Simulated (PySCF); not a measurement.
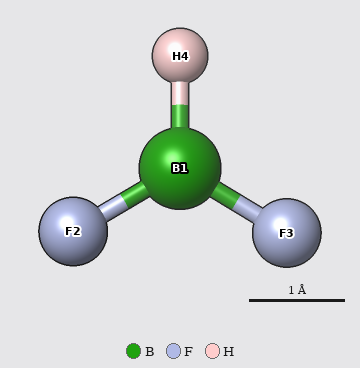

Figure 1. The input geometry of the first run (ball-and-stick view, seen at a tilt; atoms are numbered from 1 in the order of the input).

## What a change does: single-point calculation on BHF$_{2}$

System: BHF$_{2}$.
Method of the first run: RKS PBE-D4/def2-TZVPP, density fitting (PySCF 2.14.0).

The geometry comes from this level: PBE0-D4/def2-TZVP. Text and figures count atoms from 1; the logs count them from 0 in places.

**Input file, the first run**
```python
import json, numpy as np
from pyscf import gto, scf, dft, mp, cc
EV, BOHR = 27.211386245988, 0.529177210903
mol = gto.M(atom="""
B -0.278659 -0.238678 -0.867910
F 0.565484 -1.185687 -1.208128
F -1.392379 -0.589877 -0.267113
H -0.040711 0.905854 -1.097601
""", basis="def2-tzvpp", charge=0, spin=0, max_memory=7225, verbose=0)
def mean_field(mol, dm=None):
    mf = dft.RKS(mol, xc="pbe").density_fit()
    mf.conv_tol = 1e-9; mf.grids.level = 4
    mf.kernel(dm0=dm)
    if not mf.converged: mf = mf.newton().run(mf.mo_coeff, mf.mo_occ)
    assert mf.converged
    return mf
def d4(mol):
    from pyscf.dispersion.dftd4 import DFTD4Dispersion
    real = gto.M(atom=[(mol.atom_pure_symbol(i), mol.atom_coord(i)) for i in range(4)], unit='B', charge=mol.charge, spin=None, basis='def2-svp', verbose=0)
    r = DFTD4Dispersion(real, xc="pbe", atm=True).get_dispersion(grad=True); return r["energy"], r["gradient"]
def energy_and_gradient(mol, dm=None):
    mf = mean_field(mol, dm); e, g = d4(mol)
    return mf, (mf.e_tot + e) * EV, (mf.nuc_grad_method().kernel()[:4] + g) * EV / BOHR
out = {}
mf = mean_field(mol); e = d4(mol)[0]
out.update(energy=(mf.e_tot + e) * EV, converged=True, dispersion=e * EV)
out['s2'] = mf.spin_square()[0]; out['nelec'] = mol.nelec
print(f"Total energy {out['energy']:.6f} eV, <S^2> {out['s2']:.4f}")
json.dump(out, open("out.json", "w"), default=float)
```

Command:
```bash
OMP_NUM_THREADS=4 python run.py
```

Hardware: 4 threads of AMD EPYC, 23 GiB of memory available, shared host.

**Output (the first run)**
```
Total energy -6125.707584 eV, <S^2> 0.0000
```

For the second run the input was changed thus:
```diff
-    mf = dft.RKS(mol, xc="pbe").density_fit()
+    mf = dft.RKS(mol, xc="pbe0").density_fit()
-    r = DFTD4Dispersion(real, xc="pbe", atm=True).get_dispersion(grad=True); return r["energy"], r["gradient"]
+    r = DFTD4Dispersion(real, xc="pbe0", atm=True).get_dispersion(grad=True); return r["energy"], r["gradient"]
```

What does this change do to the results?

The total energies belong to different models, so their difference says nothing on which is more stable or more accurate. The functional changes from PBE to PBE0.

**Output (the second run)**
```
Total energy -6125.873974 eV, <S^2> 0.0000
```

**The two runs side by side**

| quantity | the first run | the second run |
| --- | --- | --- |
| outcome | converged | converged |
| total energy (hartree) | −225.115602 | −225.121716 |
| basis functions | 107 | 107 |
| wall time (shared host) | 2.6 s | 2.1 s |
